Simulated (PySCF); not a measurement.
## Electronic structure of C₂H₈OSi₂ (SMILES [SiH3]O[C@H]1C[SiH2]1) in real space

Input

```
{"job": {"kind": "nmr", "xc": "PBE0", "basis": "pcSseg-1"}, "charge": 0, "multiplicity": 1}
Si     2.038995     1.038666     0.295665
O      0.748476     0.174488     0.731778
C     -0.097577    -0.633615    -0.014691
C     -1.352065    -1.119769     0.712958
Si    -1.718589     0.069014    -0.701844
H      2.365598     1.640720     1.578036
H      1.704043     2.025155    -0.738803
H      3.103734     0.182684    -0.238961
H      0.448963    -1.393163    -0.570077
H     -1.439893    -0.764537     1.730184
H     -1.564091    -2.177392     0.637365
H     -2.035096     1.442421    -0.366548
H     -2.206887    -0.484184    -1.951382
```

Run with:

```sh
OMP_NUM_THREADS=1 python probes_run.py task.json out
```

Geometry: GFN2-xTB.

The calculation used PBE0/pcSseg-1, SCF density, gas phase, non-relativistic (PySCF).

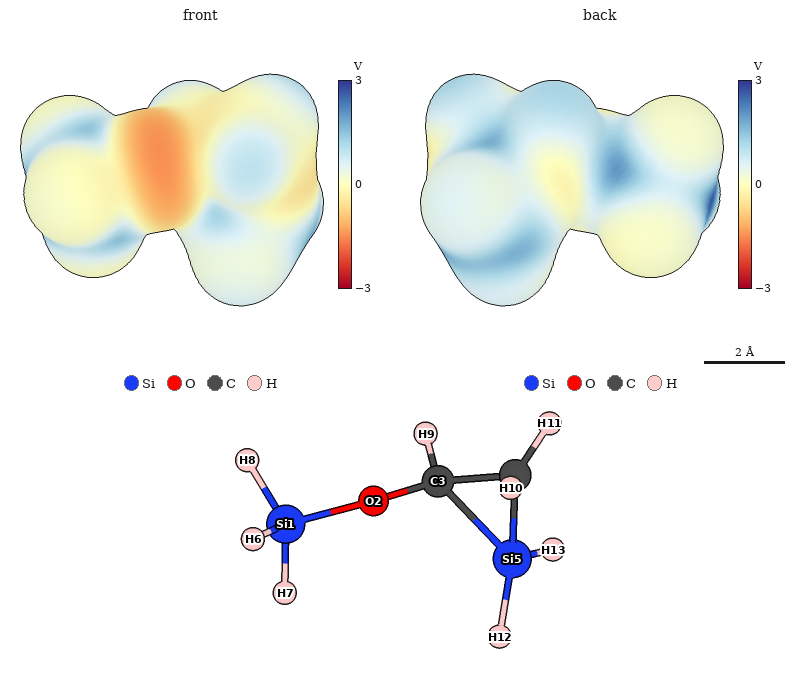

Figure 1. The molecular electrostatic potential painted on the density surface at 0.004 e/bohr³, seen from the front and from behind; the colour scale runs from red (negative) to blue (positive). The bare structure is drawn below in the same view.

Q: Where is the surface potential most negative and most positive?

A: The most negative region (about −1.4 V, or −32 kcal/mol for a unit charge) lies over O2, the most positive (about +2.4 V, or +55 kcal/mol for a unit charge) over Si1. O2 is a likely acceptor of a hydrogen bond.

Q: How polar is the molecule by this calculation?

A: Its dipole moment is 0.97 D.

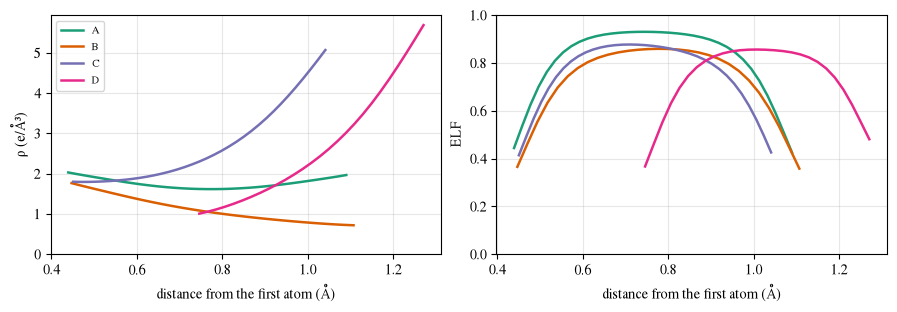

Figure 2. Electron density and ELF along straight lines between neighbouring atoms. The curves leave out the atomic cores.

Q: Which curve belongs to which contact (C–C, C–O, C–Si and Si–O)? The first atom named is at distance zero.

A: Curve A: C–C (1.53 Å): the density is about 1.6 e/Å³ at the midpoint; the ELF peaks at about 0.95 between the atoms: a shared electron pair. Curve B: C–Si (1.88 Å): the density is about 0.84 e/Å³ at the midpoint; the ELF peaks at about 0.85 between the atoms: localised, covalent bonding. Curve C: C–O (1.39 Å): ρ is about 2.1 e/Å³ halfway, with its minimum of 1.8 e/Å³ about 0.5 Å from C; the ELF peaks at about 0.90 between the atoms (a shared but strongly polarised pair). Curve D: Si–O (1.61 Å): the density is about 1.2 e/Å³ at the midpoint; the ELF peaks at about 0.85 between the atoms, as expected for a polar covalent bond.

Time and hardware: the PBE0/pcSseg-1 NMR shielding run behind this (13 atoms in its input) took 32 s (wall time) on one thread of Arm Neoverse N1, with a peak memory of 0.69 GiB. The host was shared, so the time is rough.
